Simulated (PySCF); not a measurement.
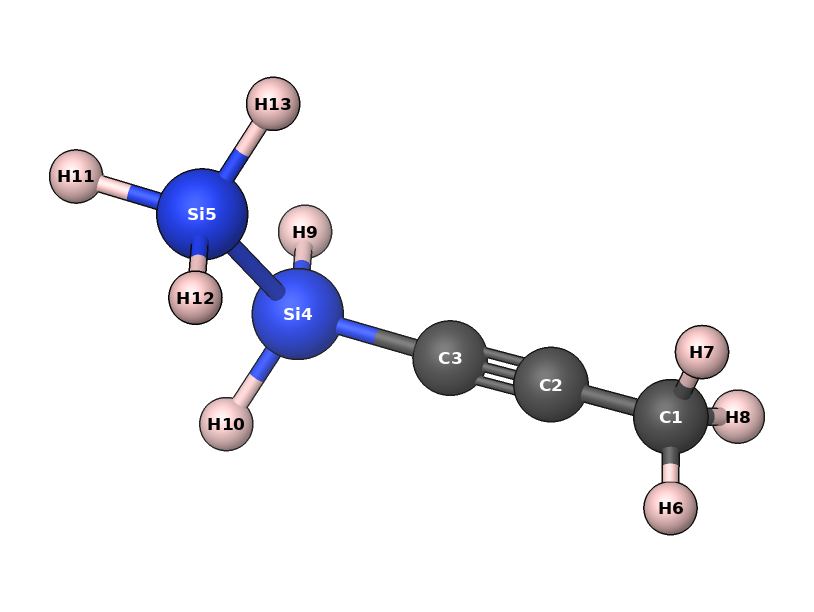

Computed geometry: PBE0-D3(BJ)/def2-SVP optimisation. No frequency run is at hand to confirm it as a minimum. Properties computed with B3LYP/pcJ-1 indirect spin-spin coupling, non-relativistic, gas phase (PySCF 2.14.0). Isotopes: 13C, 1H, 29Si.

Give the spin–spin coupling constants of these pairs, with the number of bonds between them: C3/Si4, Si4/H9, Si5/H13, Si5/H11, C2/Si4, Si4/H11, Si4/H13, Si4/H12, C1/Si4.

```json
{"pair": "C3, Si4", "bonds apart": "1", "J (Hz)": "−97.7"}
{"pair": "Si4, H9", "bonds apart": "1", "J (Hz)": "−224.3"}
{"pair": "Si5, H13", "bonds apart": "1", "J (Hz)": "−212.0"}
{"pair": "Si5, H11", "bonds apart": "1", "J (Hz)": "−204.7"}
{"pair": "C2, Si4", "bonds apart": "2", "J (Hz)": "−19.5"}
{"pair": "Si4, H11", "bonds apart": "2", "J (Hz)": "−11.8"}
{"pair": "Si4, H13", "bonds apart": "2", "J (Hz)": "−6.1"}
{"pair": "Si4, H12", "bonds apart": "2", "J (Hz)": "−6.1"}
{"pair": "C1, Si4", "bonds apart": "3", "J (Hz)": "−2.2"}
```

The B3LYP/pcJ-1 indirect spin-spin coupling run behind this (13 atoms in its input) took 63 s on one thread of Arm Neoverse N1, with a peak memory of 0.97 GiB. The host was shared, so the time is rough.
